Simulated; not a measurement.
# BNH₂+ (quartet): trial inputs and their diagnosis

2 inputs are run for BNH₂+ (quartet) as typed; the log has to tell whether the result can be used and what must change.

Method: the settings change from run to run; program: unnamed code, Gaussian basis.

22 further runs of the same task are left out: 9 that didn't finish, 13 set aside as unsound or not needed.

## Step 1: The geometry

The geometry is a PBE0/def2-TZVP stationary point (not a proven minimum) of the parent state, kept for this charge and spin.

4 atoms, charge 1, spin multiplicity 4.

Atoms are counted from 1 here; the program's logs count them from 0.

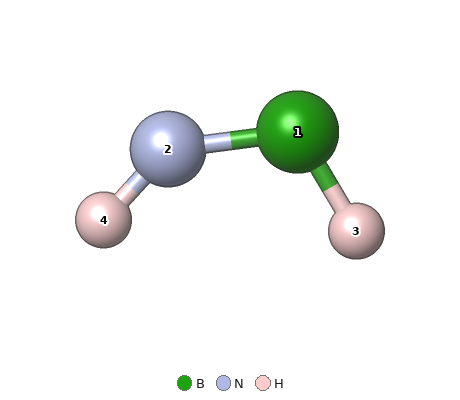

The structure; boron green, nitrogen light blue, hydrogen pink; atoms are numbered from 1 in the order of the file.

## Step 2: Attempt 1

Input file in.yaml:

```yaml
crystal:
  periodic: [false, false, false]
  atoms:
    - {symbol: B, position_ang: [0.000000, -0.124007, 0.773899]}
    - {symbol: N, position_ang: [0.000000, -0.022422, -0.597982]}
    - {symbol: H, position_ang: [0.000000, 0.956413, 1.330586]}
    - {symbol: H, position_ang: [0.000000, 0.685254, -1.321528]}
basis:
  gaussian: {orbitals: "6-31G*"}
total_charge: 1
magnetization: {spin_polarized: false, initial_magnetization: 4}
correlation: {active_space: {window: {electrons: 7, orbitals: 8}}}
```

Launch:

```
dft run in.yaml --threads 1 --pin off --events-out ev --progress --plain --max-ram 2393MiB
```

Standard output:

```text
Error: a molecule whose nuclei and cores have a total charge of 14 cannot have a net charge of 1 together with 4 unpaired electrons
```

It took 0.03 s on 1 thread of Arm Neoverse V2, shared host.

**Diagnosis.** The run was refused. The number of unpaired electrons doesn't fit the electron count. Cure: make charge and initial_magnetization agree.

## Step 3: Attempt 2

Input file in.yaml:

```yaml
crystal:
  periodic: [false, false, false]
  atoms:
    - {symbol: B, position_ang: [0.000000, -0.124007, 0.773899]}
    - {symbol: N, position_ang: [0.000000, -0.022422, -0.597982]}
    - {symbol: H, position_ang: [0.000000, 0.956413, 1.330586]}
    - {symbol: H, position_ang: [0.000000, 0.685254, -1.321528]}
basis:
  gaussian: {orbitals: "6-31G*"}
total_charge: 1
magnetization: {spin_polarized: false, initial_magnetization: 3}
correlation: {method: fic_mrcisd_q, electrons: outside_noble_gas, active_space: {window: {electrons: 5, orbitals: 5}, places: [1, 2]}}
accuracy: high
scf: {lower_state_search: off}
```

Same command.

Standard output:

```text
Error: invalid value for `correlation.active_space`: name one of window, places and ras
```

Wall time 0.03 s (1 thread of Arm Neoverse V2, shared host).

Diagnosis: The run was refused. The active space is defined twice. Cure: keep one definition.

## Step 4: How the runs ended

| attempt | level | ended | cause | time |
| --- | --- | --- | --- | --- |
| 1 | CASSCF(7,8)/6-31G* | refused | the number of unpaired electrons doesn't fit the electron count | 0.03 s |
| 2 | MRCISD+Q(5,5)/6-31G* | refused | the active space is defined twice | 0.03 s |

2 refused.
